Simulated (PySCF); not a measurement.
# CH6GeO2: geometry relaxation

CH6GeO2, SMILES [CH3][GeH]([OH])[OH], computed with PBE0-D3(BJ)/def2-SVPD geometry optimisation, gas phase (PySCF 2.14.0).

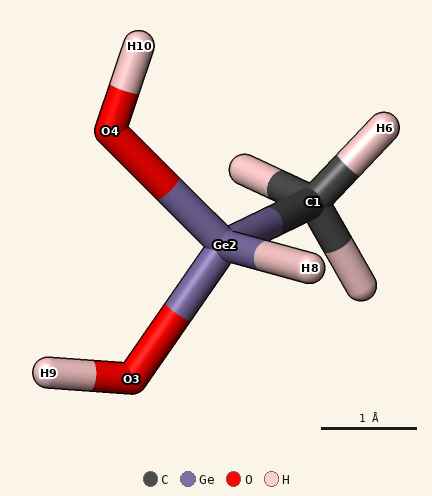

Figure 1. The starting structure (stick view, seen at a tilt; atoms are numbered from 1 in the order of the input). Sticks mark near contacts. Bond lengths as drawn: C–Ge 1.97 Å, C–H 1.08 to 1.09 Å, Ge–H 1.52 Å, Ge–O 1.73 to 1.76 Å and H–O 0.95 to 0.96 Å.

### The input
```
{"job": {"xc": "PBE0", "basis": "def2-SVPD", "d3": "d3bj", "grid": 2, "kind": "geom"}, "charge": 0, "multiplicity": 1}
C     -0.316898    -0.653998    -1.268280
Ge     0.378032    -0.035177     0.472657
O     -0.699708    -0.560426     1.726062
O      0.320026     1.715550     0.649240
H     -0.533900    -1.715452    -1.219826
H      0.396142    -0.485425    -2.070077
H     -1.237981    -0.125464    -1.500196
H      1.785049    -0.490638     0.817496
H     -0.894983     0.112194     2.375981
H      0.804221     2.238835     0.016942
```

The first line tells a small driver script what to run in PySCF; the rest is the geometry in Å.

Run as:
```bash
OMP_NUM_THREADS=1 python <driver script> task.json out
```

### Output
```
step   0  E = -2268.36386145  max force = 0.028014
step   1  E = -2268.36612639  max force = 0.011588
step   2  E = -2268.36671542  max force = 0.002727
step   3  E = -2268.36677726  max force = 0.000932
step   4  E = -2268.36682822  max force = 0.001457
step   5  E = -2268.36691313  max force = 0.003077
step   6  E = -2268.36708065  max force = 0.004871
step   7  E = -2268.36729748  max force = 0.005938
step   8  E = -2268.36750350  max force = 0.003522
step   9  E = -2268.36776454  max force = 0.002108
step  10  E = -2268.36781927  max force = 0.001689
step  11  E = -2268.36800029  max force = 0.001502
step  12  E = -2268.36810442  max force = 0.001994
step  13  E = -2268.36823162  max force = 0.002289
step  14  E = -2268.36830260  max force = 0.001122
step  15  E = -2268.36831726  max force = 0.000255
optimisation converged
```

### Trajectory as extended XYZ (Å, eV, eV/Å), 16 frames, from step=0 to step=15
```
10
Properties=species:S:1:pos:R:3:forces:R:3 step=0 energy=-61725.32467
C    -0.3169   -0.6540   -1.2683    0.3226   0.3663   0.8337
Ge    0.3780   -0.0352    0.4727    0.2515  -0.4436  -1.4406
O    -0.6997   -0.5604    1.7261   -0.7945  -0.6115   0.6324
O     0.3200    1.7155    0.6492   -0.2620   0.6511   0.2272
H    -0.5339   -1.7154   -1.2198   -0.0715  -0.4998   0.0708
H     0.3961   -0.4854   -2.0701    0.3388   0.0968  -0.2752
H    -1.2380   -0.1255   -1.5002   -0.3390   0.2224  -0.0264
H     1.7851   -0.4906    0.8175    0.4198  -0.2044  -0.0282
H    -0.8950    0.1122    2.3760   -0.0545   0.2128   0.2224
H     0.8042    2.2388    0.0169    0.1888   0.2100  -0.2161
10
Properties=species:S:1:pos:R:3:forces:R:3 step=1 energy=-61725.38630
C    -0.2909   -0.6710   -1.1585   -0.0764  -0.0216  -0.1673
Ge    0.3948   -0.0144    0.5174   -0.2279   0.2229   0.5959
O    -0.7404   -0.5539    1.8141    0.4052   0.2032  -0.4757
O     0.2984    1.7891    0.6714   -0.0013  -0.4870  -0.0687
H    -0.4851   -1.7514   -1.0852    0.0310   0.0384   0.0296
H     0.4247   -0.5010   -1.9769   -0.0195   0.0037   0.0481
H    -1.2360   -0.1626   -1.3975    0.0337  -0.0147   0.0235
H     1.8431   -0.4772    0.8385   -0.1868   0.0783  -0.0181
H    -0.8626    0.1279    2.4820    0.0192  -0.0022   0.0145
H     0.8312    2.2909    0.0491    0.0227  -0.0211   0.0182
10
Properties=species:S:1:pos:R:3:forces:R:3 step=2 energy=-61725.40233
C    -0.2926   -0.6690   -1.1612   -0.0065  -0.0018  -0.0388
Ge    0.3899   -0.0127    0.5211   -0.1348   0.0110   0.1402
O    -0.7314   -0.5468    1.8029    0.0887   0.0819  -0.1073
O     0.2911    1.7731    0.6715    0.0044  -0.0744  -0.0686
H    -0.4785   -1.7494   -1.0848    0.0130  -0.0006   0.0048
H     0.4242   -0.4939   -1.9755   -0.0011   0.0030   0.0045
H    -1.2391   -0.1651   -1.3987    0.0025  -0.0012   0.0138
H     1.8266   -0.4638    0.8485    0.0265  -0.0043  -0.0040
H    -0.8478    0.1328    2.4743   -0.0031  -0.0315   0.0232
H     0.8350    2.2714    0.0564    0.0104   0.0181   0.0322
10
Properties=species:S:1:pos:R:3:forces:R:3 step=3 energy=-61725.40401
C    -0.2928   -0.6693   -1.1628    0.0016  -0.0051   0.0041
Ge    0.3851   -0.0113    0.5220   -0.0108  -0.0197   0.0099
O    -0.7327   -0.5434    1.7991   -0.0121   0.0339  -0.0054
O     0.2882    1.7716    0.6659   -0.0101   0.0158  -0.0479
H    -0.4731   -1.7505   -1.0857    0.0055  -0.0039  -0.0043
H     0.4245   -0.4907   -1.9757    0.0007   0.0066   0.0012
H    -1.2409   -0.1686   -1.3992   -0.0047  -0.0026   0.0039
H     1.8234   -0.4608    0.8499    0.0146  -0.0034  -0.0061
H    -0.8464    0.1275    2.4794    0.0032  -0.0294   0.0153
H     0.8419    2.2720    0.0616    0.0123   0.0078   0.0291
10
Properties=species:S:1:pos:R:3:forces:R:3 step=4 energy=-61725.40540
C    -0.2926   -0.6706   -1.1645   -0.0039  -0.0099   0.0344
Ge    0.3790   -0.0084    0.5216    0.0749  -0.0172  -0.0648
O    -0.7385   -0.5394    1.7942   -0.0744  -0.0081   0.0429
O     0.2839    1.7737    0.6563   -0.0326   0.0523  -0.0194
H    -0.4643   -1.7532   -1.0880    0.0015  -0.0028  -0.0094
H     0.4249   -0.4857   -1.9756    0.0011   0.0099  -0.0025
H    -1.2441   -0.1761   -1.4002   -0.0058  -0.0047  -0.0046
H     1.8190   -0.4566    0.8498    0.0013   0.0011  -0.0025
H    -0.8458    0.1165    2.4896    0.0160  -0.0152   0.0077
H     0.8558    2.2761    0.0713    0.0218  -0.0054   0.0183
10
Properties=species:S:1:pos:R:3:forces:R:3 step=5 energy=-61725.40771
C    -0.2925   -0.6739   -1.1676   -0.0115  -0.0139   0.0593
Ge    0.3680   -0.0014    0.5187    0.1582  -0.0078  -0.1243
O    -0.7544   -0.5317    1.7826   -0.1351  -0.0613   0.0736
O     0.2738    1.7807    0.6369   -0.0647   0.0779   0.0150
H    -0.4451   -1.7597   -1.0938   -0.0007   0.0000  -0.0114
H     0.4238   -0.4739   -1.9759   -0.0014   0.0115  -0.0086
H    -1.2518   -0.1946   -1.4025   -0.0044  -0.0053  -0.0124
H     1.8100   -0.4455    0.8508   -0.0147   0.0097   0.0037
H    -0.8423    0.0927    2.5082    0.0362   0.0108   0.0016
H     0.8877    2.2838    0.0974    0.0382  -0.0218   0.0036
10
Properties=species:S:1:pos:R:3:forces:R:3 step=6 energy=-61725.41227
C    -0.2923   -0.6819   -1.1741   -0.0151  -0.0071   0.0722
Ge    0.3467    0.0156    0.5092    0.2505  -0.0006  -0.1633
O    -0.7929   -0.5131    1.7534   -0.2044  -0.1332   0.0905
O     0.2531    1.7985    0.5934   -0.1091   0.1039   0.0350
H    -0.4019   -1.7731   -1.1056   -0.0035   0.0048  -0.0062
H     0.4175   -0.4488   -1.9791   -0.0088   0.0102  -0.0168
H    -1.2688   -0.2380   -1.4077   -0.0021  -0.0047  -0.0186
H     1.7909   -0.4179    0.8558   -0.0355   0.0233   0.0140
H    -0.8305    0.0383    2.5386    0.0658   0.0482  -0.0007
H     0.9555    2.2969    0.1708    0.0622  -0.0448  -0.0062
10
Properties=species:S:1:pos:R:3:forces:R:3 step=7 energy=-61725.41817
C    -0.2906   -0.6944   -1.1835   -0.0026   0.0353   0.0397
Ge    0.3197    0.0456    0.4894    0.3053  -0.0019  -0.1360
O    -0.8562   -0.4749    1.7010   -0.2419  -0.2000   0.0985
O     0.2347    1.8304    0.5123   -0.1290   0.1120  -0.0087
H    -0.3335   -1.7903   -1.1184   -0.0088   0.0104   0.0107
H     0.4008   -0.4138   -1.9894   -0.0203   0.0013  -0.0255
H    -1.2920   -0.3078   -1.4132   -0.0028  -0.0054  -0.0172
H     1.7625   -0.3712    0.8694   -0.0604   0.0326   0.0303
H    -0.8106   -0.0589    2.5639    0.0875   0.0828   0.0031
H     1.0425    2.3117    0.3230    0.0729  -0.0670   0.0052
10
Properties=species:S:1:pos:R:3:forces:R:3 step=8 energy=-61725.42377
C    -0.2889   -0.6962   -1.1876    0.0077   0.0413   0.0038
Ge    0.3139    0.0555    0.4811    0.1811   0.0051  -0.0626
O    -0.8796   -0.4657    1.6829   -0.1422  -0.1544   0.0485
O     0.2312    1.8423    0.4763   -0.0934   0.0678  -0.0319
H    -0.3098   -1.7923   -1.1214   -0.0099   0.0037   0.0088
H     0.3903   -0.4010   -1.9988   -0.0176  -0.0050  -0.0146
H    -1.2992   -0.3306   -1.4135   -0.0012  -0.0021  -0.0010
H     1.7521   -0.3501    0.8844   -0.0456   0.0212   0.0294
H    -0.7982   -0.0933    2.5632    0.0664   0.0723   0.0024
H     1.0654    2.3079    0.3879    0.0548  -0.0497   0.0172
10
Properties=species:S:1:pos:R:3:forces:R:3 step=9 energy=-61725.43088
C    -0.2848   -0.6948   -1.1966    0.0181   0.0059  -0.0414
Ge    0.3102    0.0650    0.4684   -0.1084   0.0183   0.0367
O    -0.9049   -0.4658    1.6617    0.0909  -0.0153  -0.0223
O     0.2258    1.8551    0.4211    0.0257  -0.0341  -0.0374
H    -0.2834   -1.7909   -1.1289   -0.0083  -0.0027  -0.0034
H     0.3723   -0.3848   -2.0204   -0.0005  -0.0069   0.0106
H    -1.3063   -0.3531   -1.4102   -0.0018   0.0078   0.0230
H     1.7355   -0.3171    0.9217    0.0107  -0.0062   0.0098
H    -0.7675   -0.1257    2.5495   -0.0176   0.0189  -0.0025
H     1.0803    2.2886    0.4884   -0.0087   0.0144   0.0270
10
Properties=species:S:1:pos:R:3:forces:R:3 step=10 energy=-61725.43237
C    -0.2822   -0.6974   -1.2015    0.0157   0.0185  -0.0391
Ge    0.3075    0.0713    0.4605   -0.0865   0.0136   0.0281
O    -0.9153   -0.4558    1.6477    0.0869  -0.0198   0.0092
O     0.2330    1.8610    0.3875    0.0414  -0.0389  -0.0402
H    -0.2697   -1.7934   -1.1345   -0.0067   0.0023   0.0030
H     0.3667   -0.3791   -2.0282    0.0017  -0.0054   0.0048
H    -1.3085   -0.3659   -1.4078   -0.0034   0.0054   0.0135
H     1.7278   -0.3056    0.9338    0.0061  -0.0112   0.0040
H    -0.7588   -0.1482    2.5443   -0.0303   0.0168  -0.0050
H     1.0768    2.2895    0.5528   -0.0249   0.0188   0.0215
10
Properties=species:S:1:pos:R:3:forces:R:3 step=11 energy=-61725.43729
C    -0.2680   -0.6998   -1.2200   -0.0129   0.0502  -0.0022
Ge    0.3099    0.0811    0.4382    0.0103  -0.0051  -0.0021
O    -0.9349   -0.4263    1.6131    0.0498  -0.0059   0.0772
O     0.2854    1.8651    0.2736    0.0400  -0.0483  -0.0046
H    -0.2380   -1.7954   -1.1582    0.0034   0.0031   0.0101
H     0.3589   -0.3618   -2.0544    0.0114  -0.0008  -0.0102
H    -1.3049   -0.3851   -1.4001   -0.0005  -0.0048  -0.0239
H     1.7067   -0.2918    0.9811   -0.0024  -0.0350  -0.0209
H    -0.7340   -0.2067    2.5266   -0.0504   0.0047  -0.0128
H     0.9962    2.2971    0.7547   -0.0487   0.0418  -0.0106
10
Properties=species:S:1:pos:R:3:forces:R:3 step=12 energy=-61725.44013
C    -0.2503   -0.6917   -1.2338   -0.0278   0.0412   0.0339
Ge    0.3249    0.0772    0.4298    0.1026  -0.0356  -0.0326
O    -0.9425   -0.3981    1.5951   -0.0218   0.0309   0.0907
O     0.3632    1.8510    0.1927   -0.0230  -0.0351   0.0570
H    -0.2222   -1.7875   -1.1836    0.0134  -0.0011   0.0025
H     0.3692   -0.3420   -2.0680    0.0172   0.0011  -0.0189
H    -1.2894   -0.3745   -1.3976    0.0056  -0.0067  -0.0434
H     1.6940   -0.3204    1.0247   -0.0106  -0.0470  -0.0406
H    -0.7206   -0.2546    2.5185   -0.0290   0.0013  -0.0109
H     0.8510    2.3171    0.8768   -0.0267   0.0509  -0.0378
10
Properties=species:S:1:pos:R:3:forces:R:3 step=13 energy=-61725.44359
C    -0.2529   -0.6921   -1.2356   -0.0382   0.0212   0.0649
Ge    0.3233    0.0674    0.4336    0.1177  -0.0119  -0.0219
O    -0.9255   -0.4117    1.6146   -0.0686  -0.0131   0.0634
O     0.3321    1.8428    0.2134    0.0017   0.0082   0.0059
H    -0.2319   -1.7885   -1.1889    0.0081   0.0023   0.0040
H     0.3764   -0.3463   -2.0646    0.0126   0.0088  -0.0050
H    -1.2883   -0.3673   -1.4075    0.0058  -0.0041  -0.0440
H     1.7009   -0.3357    1.0052   -0.0035  -0.0149  -0.0441
H    -0.7207   -0.2159    2.5320   -0.0095   0.0015  -0.0086
H     0.8639    2.3237    0.8525   -0.0261   0.0020  -0.0146
10
Properties=species:S:1:pos:R:3:forces:R:3 step=14 energy=-61725.44552
C    -0.2480   -0.6859   -1.2369   -0.0289  -0.0101   0.0283
Ge    0.3310    0.0590    0.4360    0.0577   0.0026  -0.0020
O    -0.9236   -0.4037    1.6200   -0.0553  -0.0130   0.0176
O     0.3473    1.8309    0.1988   -0.0048   0.0213  -0.0071
H    -0.2299   -1.7827   -1.1978    0.0039  -0.0006  -0.0055
H     0.3896   -0.3369   -2.0587    0.0095   0.0003  -0.0016
H    -1.2802   -0.3564   -1.4180    0.0084   0.0009  -0.0208
H     1.7047   -0.3663    0.9989   -0.0022   0.0017  -0.0232
H    -0.7199   -0.2184    2.5394    0.0143   0.0051   0.0055
H     0.8063    2.3369    0.8730   -0.0026  -0.0082   0.0089
10
Properties=species:S:1:pos:R:3:forces:R:3 step=15 energy=-61725.44592
C    -0.2488   -0.6854   -1.2366   -0.0090  -0.0081   0.0071
Ge    0.3311    0.0583    0.4369   -0.0131   0.0054  -0.0025
O    -0.9248   -0.4016    1.6237   -0.0051  -0.0033  -0.0051
O     0.3462    1.8308    0.2006    0.0006   0.0047  -0.0070
H    -0.2306   -1.7822   -1.1983    0.0002  -0.0001  -0.0026
H     0.3941   -0.3374   -2.0552    0.0067  -0.0038   0.0024
H    -1.2789   -0.3551   -1.4266    0.0041   0.0040  -0.0040
H     1.7065   -0.3718    0.9896    0.0044   0.0030  -0.0040
H    -0.7174   -0.2163    2.5424    0.0103   0.0027   0.0033
H     0.7999    2.3372    0.8780    0.0009  -0.0044   0.0123
```

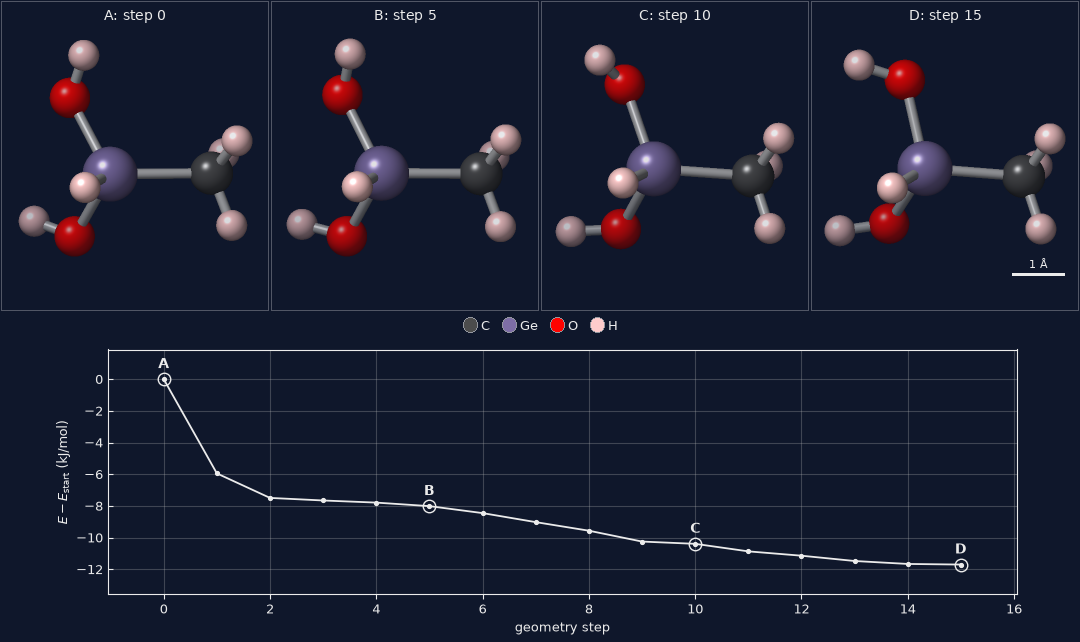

Figure 2. Frames of the relaxation (ball-and-stick view, seen at a tilt) above the curves, on which the letters mark them (steps are counted from 0).

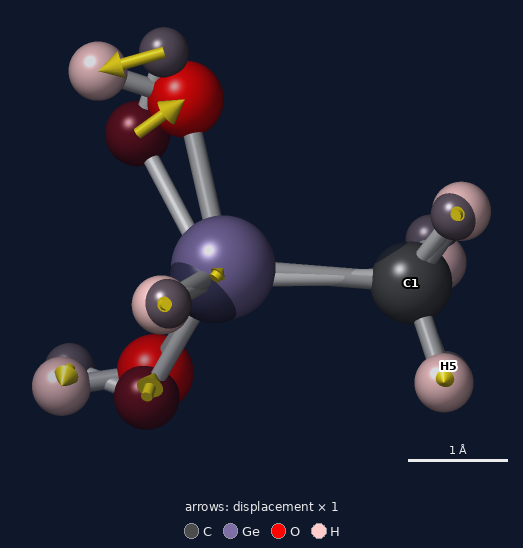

Figure 3. Start (faint) and end (solid) with the displacements as yellow arrows, at true length (ball-and-stick view, seen at a tilt). The two geometries are laid on each other by the best rigid fit. Over 15 geometry steps the energy falls by 11.7 kJ/mol. Largest force component: 1.4 eV/Å at the start, 0.013 eV/Å at the end. The atom that moves furthest after the best rigid fit is H10 (0.70 Å). Largest moves by element: H 0.70 Å, O 0.62 Å, Ge 0.15 Å, C 0.07 Å. Distances before and after: Ge2–O3 1.734 → 1.788 Å, C1–Ge2 1.974 → 1.921 Å, Ge2–O4 1.761 → 1.788 Å, Ge2–H8 1.519 → 1.543 Å. Among the angles that change: O3–Ge2–O4 102.0° → 110.4°, C1–Ge2–O4 112.9° → 105.7°, C1–Ge2–O3 108.9° → 105.5°. (Atoms are counted from 1 in the order of the input.)

### Key numbers

| quantity | value |
| --- | --- |
| outcome | converged |
| total energy | −2268.368317 hartree |
| dipole moment | 1.97 D |
| point group | C1 |
| hardware | 1 CPU thread, shared host |
| wall time | 2.9 min |
| peak memory | 0.65 GiB |

Hardware: one thread of Arm Neoverse V1. The machine was shared with other jobs.
